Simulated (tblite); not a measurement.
**Run report: BSi$_{2}$H$_{4}$Cl, geometry relaxation**

The run: geometry relaxation of BSi$_{2}$H$_{4}$Cl, multiplicity 3, SMILES [SiH3]B[Si]Cl. Method and program: GFN2-xTB geometry optimisation, gas phase (tblite 0.8.0).

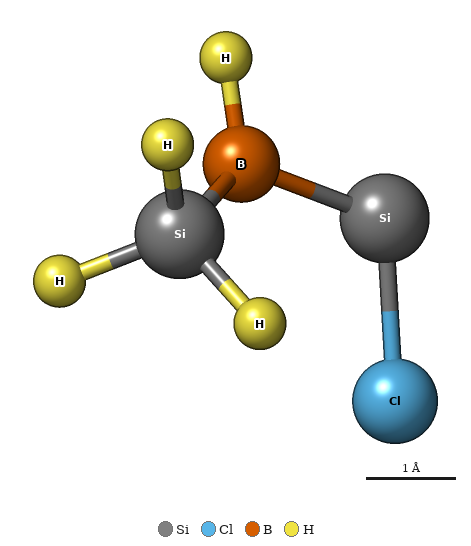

The structure as given in the input (ball-and-stick view, seen at a tilt). Bond lengths as drawn: B–H 1.22 Å, B–Si 1.94 to 1.95 Å, Cl–Si 2.07 Å and H–Si 1.46 to 1.47 Å.

### Input
```
{"job": {"kind": "relax", "xc": "GFN2-xTB", "basis": "xTB"}, "charge": 0, "multiplicity": 3}
Si     1.931413     1.242940    -0.031333
Cl     3.129451    -0.403167    -0.403302
B      0.097185     0.991273    -0.639107
Si    -0.912498    -0.641029    -0.368098
H     -0.566144     2.010452    -0.600940
H     -1.330969    -1.238972    -1.642425
H     -2.161199    -0.367137     0.349859
H     -0.181764    -1.592715     0.464291
```

The first line tells a small driver script what to run in tblite; the rest is the geometry in Å.

Command:
```bash
OMP_NUM_THREADS=1 python <driver script> task.json out
```

### The program's output
```
step      E/eV     max force
  0    -304.89303    1.837
  1    -304.96055    1.188
  2    -305.01783    0.722
  3    -305.03541    0.623
  4    -305.10114    0.582
  5    -305.10950    0.372
  6    -305.12027    0.203
  7    -305.12359    0.233
  8    -305.13200    0.289
  9    -305.13876    0.282
 10    -305.14493    0.287
 11    -305.14971    0.212
 12    -305.15349    0.169
 13    -305.15607    0.137
 14    -305.15894    0.167
 15    -305.16211    0.171
 16    -305.16568    0.200
 17    -305.16877    0.154
 18    -305.17058    0.106
 19    -305.17153    0.090
 20    -305.17213    0.078
 21    -305.17250    0.041
 22    -305.17265    0.027
 23    -305.17272    0.027
 24    -305.17279    0.039
 25    -305.17289    0.039
 26    -305.17298    0.022
 27    -305.17303    0.016
 28    -305.17305    0.017
 29    -305.17308    0.019
 30    -305.17312    0.022
 31    -305.17319    0.021
 32    -305.17326    0.016
 33    -305.17329    0.015
 34    -305.17330    0.014
 35    -305.17332    0.012
 36    -305.17335    0.012
 37    -305.17339    0.015
 38    -305.17343    0.013
 39    -305.17344    0.010
 40    -305.17345    0.010
 41    -305.17346    0.009
 42    -305.17347    0.010
 43    -305.17350    0.014
 44    -305.17353    0.016
 45    -305.17356    0.010
 46    -305.17356    0.007
```

### Trajectory as extended XYZ (Å, eV, eV/Å), 26 of the 47 frames kept, from step=0 to step=46
```
8
Properties=species:S:1:pos:R:3:forces:R:3 step=0 energy=-304.89303
Si    1.9314    1.2429   -0.0313   -0.9310  -0.2770  -0.6860
Cl    3.1295   -0.4032   -0.4033    0.1920  -0.0880   0.1300
B     0.0972    0.9913   -0.6391    0.3760   1.4490   1.0640
Si   -0.9125   -0.6410   -0.3681    0.1110   0.1020  -0.3500
H    -0.5661    2.0105   -0.6009    0.4490  -0.4960  -0.2900
H    -1.3310   -1.2390   -1.6424   -0.0620  -0.3020  -0.0150
H    -2.1612   -0.3671    0.3499   -0.1570  -0.0400   0.1030
H    -0.1818   -1.5927    0.4643    0.0210  -0.3490   0.0450
8
Properties=species:S:1:pos:R:3:forces:R:3 step=2 energy=-305.01783
Si    1.8950    1.2288   -0.0651    0.4690  -0.1230  -0.2530
Cl    3.1383   -0.4062   -0.3956    0.0590   0.0220   0.1440
B     0.1084    1.0469   -0.5858   -0.4420  -0.3130   0.4770
Si   -0.9040   -0.6316   -0.3823    0.1110   0.1630   0.0330
H    -0.5492    1.9971   -0.6157   -0.1990   0.5770  -0.1930
H    -1.3338   -1.2549   -1.6438    0.0170  -0.1740   0.0170
H    -2.1667   -0.3698    0.3535    0.0890  -0.0690  -0.0610
H    -0.1825   -1.6087    0.4639   -0.1030  -0.0820  -0.1640
8
Properties=species:S:1:pos:R:3:forces:R:3 step=4 energy=-305.10114
Si    1.9173    1.2023   -0.1330   -0.1540   0.2170  -0.1490
Cl    3.1575   -0.4101   -0.3690    0.1840  -0.2300   0.0720
B     0.0649    1.0718   -0.4720    0.0990   0.3850  -0.0670
Si   -0.8895   -0.6113   -0.3902   -0.3550  -0.4210   0.1890
H    -0.5560    2.0571   -0.6554    0.0980   0.0270   0.0560
H    -1.3319   -1.2912   -1.6390    0.1610   0.0890   0.1730
H    -2.1595   -0.3825    0.3479    0.0380  -0.0950  -0.0710
H    -0.1973   -1.6345    0.4397   -0.0700   0.0280  -0.2020
8
Properties=species:S:1:pos:R:3:forces:R:3 step=6 energy=-305.12027
Si    1.9157    1.2071   -0.1574    0.0240   0.0710  -0.1280
Cl    3.1709   -0.4223   -0.3583    0.0310  -0.0570   0.0870
B     0.0578    1.0925   -0.4502   -0.0370  -0.0880  -0.1400
Si   -0.9012   -0.6224   -0.3823    0.0040   0.1210   0.0790
H    -0.5526    2.0735   -0.6610    0.0290   0.0800   0.0770
H    -1.3228   -1.2952   -1.6299    0.1040   0.0480   0.0350
H    -2.1586   -0.3909    0.3441   -0.1780  -0.0810   0.0530
H    -0.2037   -1.6406    0.4240    0.0220  -0.0940  -0.0630
8
Properties=species:S:1:pos:R:3:forces:R:3 step=7 energy=-305.12359
Si    1.9161    1.2101   -0.1641    0.0390   0.0100  -0.1340
Cl    3.1743   -0.4262   -0.3547   -0.0130  -0.0010   0.0910
B     0.0559    1.0949   -0.4498   -0.0280  -0.1160  -0.1300
Si   -0.9044   -0.6236   -0.3786    0.0610   0.1960   0.0500
H    -0.5515    2.0783   -0.6602    0.0240   0.0640   0.0770
H    -1.3188   -1.2946   -1.6271    0.0850   0.0370   0.0020
H    -2.1614   -0.3941    0.3441   -0.2070  -0.0780   0.0740
H    -0.2047   -1.6431    0.4194    0.0380  -0.1120  -0.0290
8
Properties=species:S:1:pos:R:3:forces:R:3 step=9 energy=-305.13876
Si    1.9196    1.2225   -0.2075    0.0590  -0.2310  -0.1500
Cl    3.1881   -0.4427   -0.3301   -0.1690   0.2050   0.0900
B     0.0475    1.1021   -0.4569    0.0660  -0.0390  -0.0420
Si   -0.9163   -0.6167   -0.3574    0.0990   0.1910   0.0030
H    -0.5436    2.1036   -0.6505    0.0180  -0.0520   0.0640
H    -1.2932   -1.2883   -1.6139    0.0130   0.0440  -0.0770
H    -2.1900   -0.4159    0.3495   -0.1190  -0.0730   0.0600
H    -0.2065   -1.6630    0.3956    0.0320  -0.0450   0.0520
8
Properties=species:S:1:pos:R:3:forces:R:3 step=11 energy=-305.14971
Si    1.9240    1.2173   -0.2481    0.0170  -0.1660  -0.1310
Cl    3.1869   -0.4417   -0.3067   -0.1160   0.1350   0.0690
B     0.0475    1.1056   -0.4670    0.0800   0.0400   0.0380
Si   -0.9198   -0.6012   -0.3416   -0.0560  -0.0970   0.0110
H    -0.5359    2.1163   -0.6382    0.0070  -0.0690   0.0350
H    -1.2735   -1.2791   -1.6088   -0.0030   0.1070  -0.0250
H    -2.2180   -0.4366    0.3572    0.1070  -0.0660  -0.0330
H    -0.2056   -1.6789    0.3823   -0.0350   0.1160   0.0360
8
Properties=species:S:1:pos:R:3:forces:R:3 step=13 energy=-305.15607
Si    1.9271    1.2030   -0.2806   -0.0510   0.0710  -0.0990
Cl    3.1794   -0.4328   -0.2891    0.0410  -0.0810   0.0540
B     0.0508    1.1095   -0.4650   -0.0200  -0.0420   0.0390
Si   -0.9227   -0.5959   -0.3343   -0.0510  -0.1050  -0.0150
H    -0.5315    2.1197   -0.6311   -0.0040  -0.0330   0.0270
H    -1.2642   -1.2688   -1.6088   -0.0100   0.1140  -0.0220
H    -2.2260   -0.4519    0.3595    0.1230  -0.0470  -0.0360
H    -0.2074   -1.6810    0.3783   -0.0290   0.1230   0.0510
8
Properties=species:S:1:pos:R:3:forces:R:3 step=15 energy=-305.16211
Si    1.9275    1.1946   -0.3317   -0.0250   0.1340  -0.0600
Cl    3.1777   -0.4328   -0.2613    0.0850  -0.1420   0.0420
B     0.0495    1.1122   -0.4565   -0.1060  -0.1080   0.0080
Si   -0.9302   -0.5968   -0.3255    0.0980   0.0790  -0.0670
H    -0.5265    2.1256   -0.6212   -0.0280  -0.0290   0.0280
H    -1.2519   -1.2489   -1.6096   -0.0410   0.0630  -0.0990
H    -2.2284   -0.4755    0.3599   -0.0200  -0.0170   0.0340
H    -0.2122   -1.6768    0.3749    0.0360   0.0190   0.1140
8
Properties=species:S:1:pos:R:3:forces:R:3 step=17 energy=-305.16877
Si    1.9259    1.1910   -0.3989    0.0550   0.0220  -0.0080
Cl    3.1772   -0.4393   -0.2234    0.0240  -0.0540   0.0160
B     0.0447    1.1062   -0.4518   -0.0420   0.0000  -0.0170
Si   -0.9336   -0.5947   -0.3195    0.1000   0.0860  -0.0480
H    -0.5226    2.1250   -0.6032   -0.0740  -0.0060   0.0140
H    -1.2405   -1.2139   -1.6202   -0.0490   0.0000  -0.1240
H    -2.2310   -0.5068    0.3629   -0.0930   0.0190   0.0540
H    -0.2146   -1.6659    0.3831    0.0790  -0.0680   0.1130
8
Properties=species:S:1:pos:R:3:forces:R:3 step=18 energy=-305.17058
Si    1.9256    1.1914   -0.4080    0.0680  -0.0100   0.0010
Cl    3.1764   -0.4414   -0.2177    0.0070  -0.0270   0.0090
B     0.0440    1.1023   -0.4532    0.0070   0.0630  -0.0190
Si   -0.9310   -0.5939   -0.3218    0.0270  -0.0020  -0.0070
H    -0.5245    2.1204   -0.5987   -0.0830   0.0160   0.0070
H    -1.2422   -1.2050   -1.6274   -0.0320  -0.0070  -0.0830
H    -2.2302   -0.5108    0.3642   -0.0560   0.0230   0.0260
H    -0.2127   -1.6614    0.3915    0.0610  -0.0550   0.0660
8
Properties=species:S:1:pos:R:3:forces:R:3 step=20 energy=-305.17213
Si    1.9281    1.1935   -0.4014    0.0260  -0.0240  -0.0040
Cl    3.1768   -0.4446   -0.2203   -0.0070  -0.0070   0.0080
B     0.0446    1.1020   -0.4563    0.0450   0.0590  -0.0110
Si   -0.9272   -0.5955   -0.3259   -0.0330  -0.0660   0.0230
H    -0.5314    2.1164   -0.5980   -0.0600   0.0210   0.0040
H    -1.2483   -1.2035   -1.6358   -0.0010   0.0060   0.0000
H    -2.2292   -0.5065    0.3654    0.0160   0.0130  -0.0160
H    -0.2079   -1.6601    0.4013    0.0140  -0.0020  -0.0040
8
Properties=species:S:1:pos:R:3:forces:R:3 step=22 energy=-305.17265
Si    1.9307    1.1927   -0.4050   -0.0080  -0.0140  -0.0050
Cl    3.1770   -0.4468   -0.2176   -0.0100  -0.0070   0.0070
B     0.0461    1.1051   -0.4573    0.0050   0.0050  -0.0040
Si   -0.9276   -0.5982   -0.3251    0.0080   0.0000   0.0020
H    -0.5366    2.1176   -0.5965   -0.0220  -0.0040   0.0050
H    -1.2487   -1.2012   -1.6387    0.0060   0.0070   0.0250
H    -2.2297   -0.5068    0.3654    0.0190   0.0090  -0.0150
H    -0.2056   -1.6607    0.4037    0.0030   0.0040  -0.0160
8
Properties=species:S:1:pos:R:3:forces:R:3 step=24 energy=-305.17279
Si    1.9310    1.1906   -0.4109   -0.0090   0.0010  -0.0020
Cl    3.1762   -0.4476   -0.2140   -0.0060  -0.0140   0.0050
B     0.0464    1.1064   -0.4569   -0.0190  -0.0080  -0.0040
Si   -0.9275   -0.5982   -0.3239    0.0270   0.0280  -0.0030
H    -0.5387    2.1183   -0.5949   -0.0080  -0.0120   0.0060
H    -1.2473   -1.1987   -1.6378    0.0020  -0.0010   0.0100
H    -2.2294   -0.5085    0.3646    0.0040   0.0100  -0.0050
H    -0.2052   -1.6607    0.4028    0.0090  -0.0050  -0.0070
8
Properties=species:S:1:pos:R:3:forces:R:3 step=26 energy=-305.17298
Si    1.9304    1.1882   -0.4153   -0.0020   0.0140   0.0000
Cl    3.1743   -0.4502   -0.2106   -0.0090  -0.0130   0.0030
B     0.0459    1.1079   -0.4576   -0.0200  -0.0070  -0.0010
Si   -0.9247   -0.5966   -0.3231    0.0140   0.0160   0.0020
H    -0.5435    2.1176   -0.5929    0.0060  -0.0050   0.0030
H    -1.2461   -1.1966   -1.6356    0.0020  -0.0090  -0.0120
H    -2.2275   -0.5077    0.3627   -0.0030   0.0100   0.0070
H    -0.2033   -1.6609    0.4012    0.0120  -0.0050  -0.0010
8
Properties=species:S:1:pos:R:3:forces:R:3 step=28 energy=-305.17305
Si    1.9299    1.1888   -0.4123    0.0000   0.0070  -0.0020
Cl    3.1732   -0.4519   -0.2116   -0.0170  -0.0030   0.0030
B     0.0451    1.1081   -0.4586    0.0010  -0.0010   0.0030
Si   -0.9227   -0.5961   -0.3235   -0.0060  -0.0100   0.0000
H    -0.5458    2.1164   -0.5928    0.0060   0.0040   0.0010
H    -1.2467   -1.1978   -1.6351    0.0050  -0.0060  -0.0070
H    -2.2260   -0.5046    0.3620    0.0030   0.0070   0.0070
H    -0.2016   -1.6612    0.4009    0.0080   0.0020  -0.0040
8
Properties=species:S:1:pos:R:3:forces:R:3 step=29 energy=-305.17308
Si    1.9298    1.1894   -0.4110   -0.0010   0.0020  -0.0030
Cl    3.1725   -0.4525   -0.2122   -0.0190   0.0010   0.0030
B     0.0449    1.1080   -0.4588    0.0080   0.0020   0.0040
Si   -0.9223   -0.5962   -0.3237   -0.0090  -0.0150  -0.0040
H    -0.5461    2.1162   -0.5929    0.0040   0.0060   0.0000
H    -1.2468   -1.1986   -1.6353    0.0060  -0.0040  -0.0020
H    -2.2255   -0.5034    0.3621    0.0050   0.0040   0.0060
H    -0.2009   -1.6612    0.4007    0.0060   0.0040  -0.0040
8
Properties=species:S:1:pos:R:3:forces:R:3 step=31 energy=-305.17319
Si    1.9290    1.1913   -0.4101   -0.0010  -0.0100  -0.0020
Cl    3.1667   -0.4553   -0.2117   -0.0190   0.0080   0.0020
B     0.0440    1.1079   -0.4592    0.0200   0.0070   0.0020
Si   -0.9212   -0.5972   -0.3242   -0.0080  -0.0140  -0.0140
H    -0.5471    2.1160   -0.5922   -0.0010   0.0080  -0.0010
H    -1.2456   -1.2008   -1.6361    0.0050   0.0020   0.0110
H    -2.2233   -0.4992    0.3632    0.0060  -0.0060   0.0040
H    -0.1971   -1.6612    0.3992   -0.0010   0.0040  -0.0030
8
Properties=species:S:1:pos:R:3:forces:R:3 step=33 energy=-305.17329
Si    1.9283    1.1913   -0.4161    0.0010  -0.0030   0.0030
Cl    3.1589   -0.4580   -0.2071   -0.0080  -0.0010   0.0000
B     0.0436    1.1088   -0.4586    0.0060   0.0070  -0.0040
Si   -0.9203   -0.5977   -0.3243    0.0040   0.0040  -0.0080
H    -0.5481    2.1168   -0.5899    0.0000   0.0060  -0.0010
H    -1.2425   -1.2006   -1.6364   -0.0020  -0.0010   0.0060
H    -2.2213   -0.4978    0.3646    0.0040  -0.0140   0.0030
H    -0.1932   -1.6610    0.3968   -0.0050   0.0020   0.0020
8
Properties=species:S:1:pos:R:3:forces:R:3 step=35 energy=-305.17332
Si    1.9283    1.1905   -0.4191    0.0020   0.0060   0.0050
Cl    3.1571   -0.4584   -0.2051   -0.0020  -0.0090   0.0000
B     0.0439    1.1095   -0.4586   -0.0050   0.0040  -0.0060
Si   -0.9200   -0.5973   -0.3244    0.0060   0.0070   0.0020
H    -0.5482    2.1175   -0.5891    0.0020   0.0050  -0.0010
H    -1.2416   -1.1998   -1.6362   -0.0040  -0.0040  -0.0030
H    -2.2210   -0.4996    0.3650    0.0050  -0.0110   0.0020
H    -0.1931   -1.6608    0.3964   -0.0020   0.0020   0.0020
8
Properties=species:S:1:pos:R:3:forces:R:3 step=37 energy=-305.17339
Si    1.9285    1.1908   -0.4207    0.0000   0.0100   0.0050
Cl    3.1519   -0.4610   -0.2030    0.0030  -0.0130  -0.0010
B     0.0441    1.1115   -0.4598   -0.0130  -0.0010  -0.0040
Si   -0.9185   -0.5963   -0.3254    0.0010   0.0030   0.0140
H    -0.5485    2.1196   -0.5884    0.0040   0.0030  -0.0030
H    -1.2411   -1.2002   -1.6359   -0.0040  -0.0030  -0.0100
H    -2.2186   -0.5028    0.3663    0.0040  -0.0040  -0.0010
H    -0.1923   -1.6600    0.3960    0.0040   0.0040  -0.0010
8
Properties=species:S:1:pos:R:3:forces:R:3 step=39 energy=-305.17344
Si    1.9284    1.1931   -0.4175   -0.0030  -0.0020   0.0030
Cl    3.1453   -0.4649   -0.2032    0.0010  -0.0040  -0.0010
B     0.0437    1.1133   -0.4619   -0.0050  -0.0010   0.0010
Si   -0.9165   -0.5959   -0.3269   -0.0020  -0.0010   0.0070
H    -0.5490    2.1215   -0.5885    0.0020   0.0020  -0.0050
H    -1.2414   -1.2029   -1.6360   -0.0010   0.0030  -0.0020
H    -2.2149   -0.5035    0.3677   -0.0020  -0.0020  -0.0020
H    -0.1902   -1.6590    0.3953    0.0090   0.0050  -0.0020
8
Properties=species:S:1:pos:R:3:forces:R:3 step=40 energy=-305.17345
Si    1.9283    1.1935   -0.4164   -0.0030  -0.0050   0.0030
Cl    3.1449   -0.4654   -0.2037    0.0000  -0.0010  -0.0010
B     0.0435    1.1133   -0.4621   -0.0020   0.0000   0.0020
Si   -0.9164   -0.5961   -0.3269   -0.0020  -0.0010   0.0020
H    -0.5491    2.1215   -0.5888    0.0010   0.0020  -0.0050
H    -1.2415   -1.2033   -1.6361    0.0000   0.0040   0.0010
H    -2.2146   -0.5030    0.3677   -0.0030  -0.0030  -0.0010
H    -0.1897   -1.6588    0.3952    0.0090   0.0040  -0.0010
8
Properties=species:S:1:pos:R:3:forces:R:3 step=42 energy=-305.17347
Si    1.9278    1.1935   -0.4146   -0.0020  -0.0100   0.0020
Cl    3.1443   -0.4664   -0.2043   -0.0030   0.0030  -0.0010
B     0.0429    1.1133   -0.4622    0.0040   0.0020   0.0020
Si   -0.9164   -0.5964   -0.3267    0.0000   0.0020  -0.0080
H    -0.5490    2.1218   -0.5897   -0.0010   0.0000  -0.0040
H    -1.2418   -1.2035   -1.6362    0.0010   0.0050   0.0060
H    -2.2144   -0.5027    0.3678   -0.0060  -0.0050   0.0020
H    -0.1879   -1.6581    0.3949    0.0060   0.0020   0.0000
8
Properties=species:S:1:pos:R:3:forces:R:3 step=44 energy=-305.17353
Si    1.9261    1.1920   -0.4126    0.0020  -0.0090   0.0000
Cl    3.1395   -0.4706   -0.2037   -0.0050   0.0050   0.0000
B     0.0411    1.1150   -0.4625    0.0090   0.0030   0.0030
Si   -0.9158   -0.5959   -0.3261    0.0010   0.0060  -0.0140
H    -0.5485    2.1245   -0.5925   -0.0040  -0.0040  -0.0030
H    -1.2417   -1.2022   -1.6360    0.0030   0.0030   0.0080
H    -2.2138   -0.5063    0.3686   -0.0060  -0.0050   0.0070
H    -0.1813   -1.6548    0.3937    0.0000   0.0000   0.0000
8
Properties=species:S:1:pos:R:3:forces:R:3 step=46 energy=-305.17356
Si    1.9254    1.1903   -0.4137    0.0030   0.0010   0.0010
Cl    3.1353   -0.4734   -0.2018    0.0000  -0.0010   0.0000
B     0.0404    1.1168   -0.4627    0.0030   0.0000   0.0020
Si   -0.9153   -0.5947   -0.3261   -0.0020   0.0040  -0.0020
H    -0.5483    2.1267   -0.5937   -0.0040  -0.0050  -0.0020
H    -1.2411   -1.2007   -1.6356    0.0020   0.0000   0.0000
H    -2.2133   -0.5109    0.3698   -0.0010  -0.0010   0.0050
H    -0.1776   -1.6525    0.3928   -0.0020   0.0030  -0.0030
```

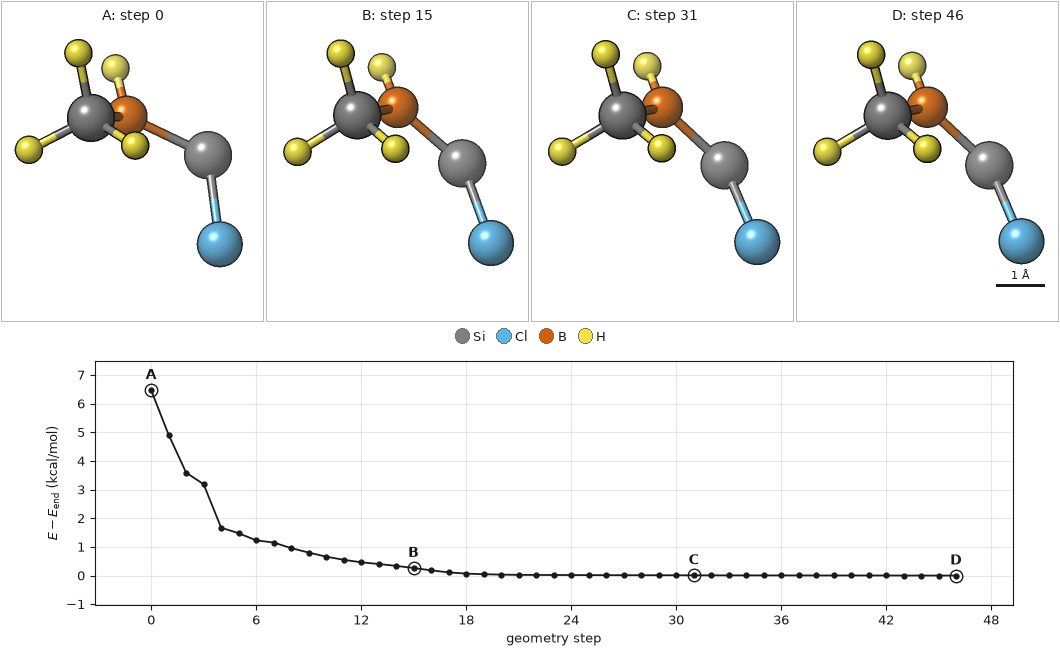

Frames of the relaxation (ball-and-stick view, seen at a tilt) above the curves, on which the letters mark them (steps are counted from 0).

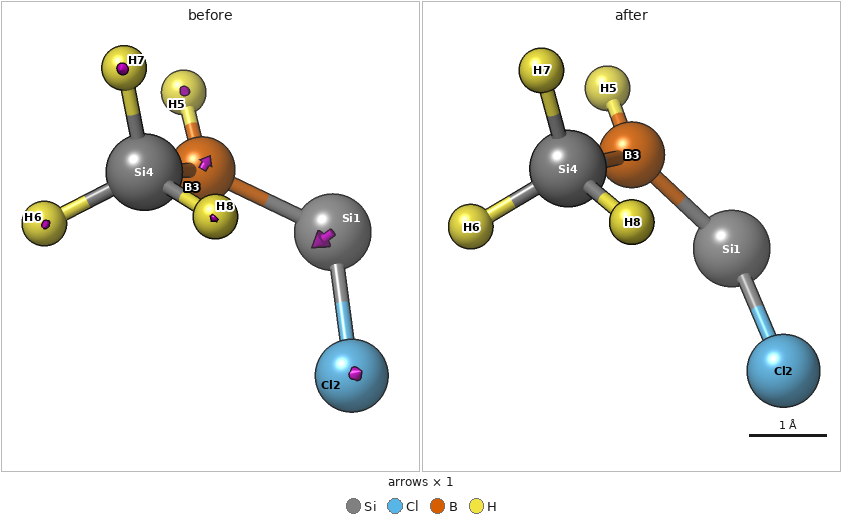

Before (left) and after (right) the relaxation, at one scale (ball-and-stick view, seen at a tilt). The pink arrows give the displacements, at true length. Si1 moves most after the best rigid fit: 0.38 Å. By element the largest moves are Si 0.38 Å, B 0.22 Å, Cl 0.22 Å, H 0.16 Å. Among the contacts that change: Si1–B3 1.949 → 1.887 Å, B3–H5 1.217 → 1.176 Å, B3–Si4 1.938 → 1.965 Å, Si4–H8 1.460 → 1.476 Å. Among the angles that change: Cl2–Si1–B3 112.7° → 123.8°, H6–Si4–H8 111.8° → 104.3°, Si4–B3–H5 114.6° → 120.8°. After 46 geometry steps the energy has fallen by 6.47 kcal/mol. Largest force component: 1.4 eV/Å at the start, 0.005 eV/Å at the end. (Atoms are counted from 1 in the order of the input.)

### Summary

```json
{"quantity": "outcome", "value": "converged"}
{"quantity": "total energy", "value": "−305.1736 eV"}
{"quantity": "hardware", "value": "1 CPU thread, shared host"}
{"quantity": "wall time", "value": "1.9 s"}
{"quantity": "peak memory", "value": "0.18 GiB"}
```

Hardware used: one thread of Arm Neoverse N1. The machine was shared with other jobs.
